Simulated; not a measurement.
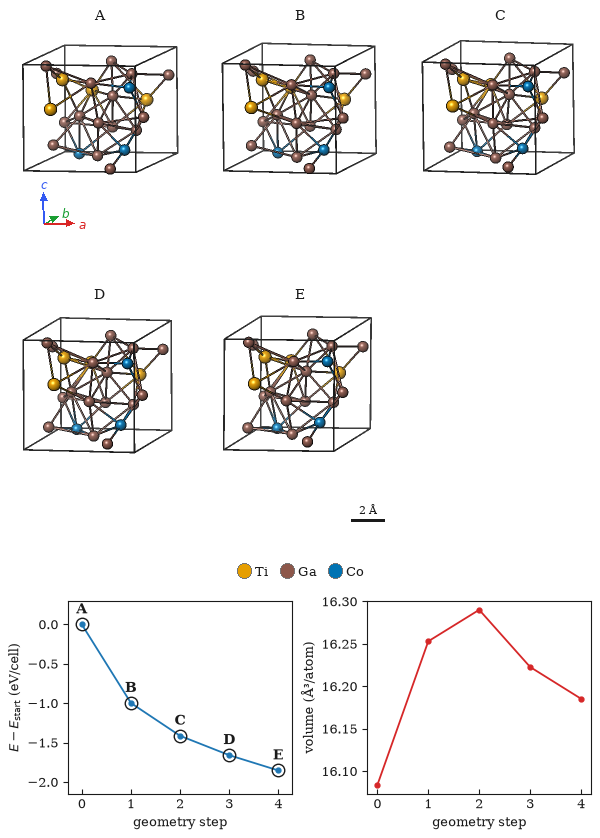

Frames of a relaxation of an amorphous cell of composition TiGa₅Co (coarse preliminary run), marked on the history of the run. A ball-and-stick model of the cell of the calculation, seen slightly off an axis.

Case: the last frame of the dynamics.

Computed with DFT PBE, scalar-relativistic, plane waves, PAW. Settings: plane-wave cutoff 420 eV; k-point mesh 2 × 2 × 2; occupations gaussian; smearing width 0.1 eV; mesh shifted by (0.5, 0.5, 0.5); collinear spin; cell and atoms relaxed; force threshold 0.04 eV/Å; at most 70 steps.

What happens along the run?

The run was cut off at its time limit before the relaxation converged, so the last structure is only a point on the way. After 4 geometry steps the energy has fallen by 1.852 eV per cell of the calculation. Largest force component: 1.1 eV/Å at the start, 0.16 eV/Å at the end. The pressure goes from 3.36 to −0.15 GPa. The largest move relative to the cell is that of a Ga atom, 0.63 Å roughly along [−2 −1 0]. Largest moves by element: Ga 0.63 Å, Ti 0.38 Å, Co 0.31 Å. The drawn cell changes as follows: a 7.255 → 7.188 Å (−0.9 %), b 6.927 → 6.757 Å (−2.5 %), c 6.772 → 7.019 Å (+3.6 %), α 91.3° → 87.3°, β 88.0° → 87.3°, γ 83.4° → 87.6°; the volume changes by +0.6 %. Some distances before and after: Ga–Ga 3.018 → 3.741 Å, Ga–Ti 3.533 → 2.837 Å, Ga–Ti 3.469 → 2.785 Å, Ga–Ga 3.252 → 2.663 Å. New bonds form: Ga–Ti (3.47 → 2.79 Å), Ga–Ti (3.53 → 2.84 Å). The program noted that the starting moments weren't kept. From step 0 to 1: a Ga atom moves most (0.19 Å), volume +1.1 %, energy −0.997 eV per cell of the calculation. From step 1 to 2: a Ga atom moves most (0.17 Å), volume +0.2 %, energy −0.416 eV per cell of the calculation. From step 2 to 3: a Ga atom moves most (0.19 Å), volume −0.4 %, energy −0.246 eV per cell of the calculation. From step 3 to 4: a Ga atom moves most (0.18 Å), volume −0.2 %, energy −0.194 eV per cell of the calculation.

```
step  E − E(0), meV/atom  largest force component, eV/Å  pressure, GPa  volume, Å³/atom
   0                0.00                         1.0580           3.36           16.084
   1              -47.48                         0.5180           1.00           16.253
   2              -67.27                         0.5659           0.29           16.290
   3              -78.97                         0.3164           0.09           16.223
   4              -88.21                         0.1581          -0.15           16.185
```

Limits of the set-up: the k-point mesh is coarse for a cell with partly filled bands; the periodic images lie only 6.8 Å apart, so the values are limited by the cell's size.

Run time: the PBE cell relaxation behind this (21 atoms in its input) was stopped at its time limit after 13 min of wall time on 2 threads of Arm Neoverse V1, with a peak memory of 1.1 GiB. Launch command: `dft run input.yaml --threads 2 --pin off --max-ram 5120MiB --backend cpu --events-out ev --progress --plain --runs-dir out`. The host was shared, so the time is rough. The program was a development build.
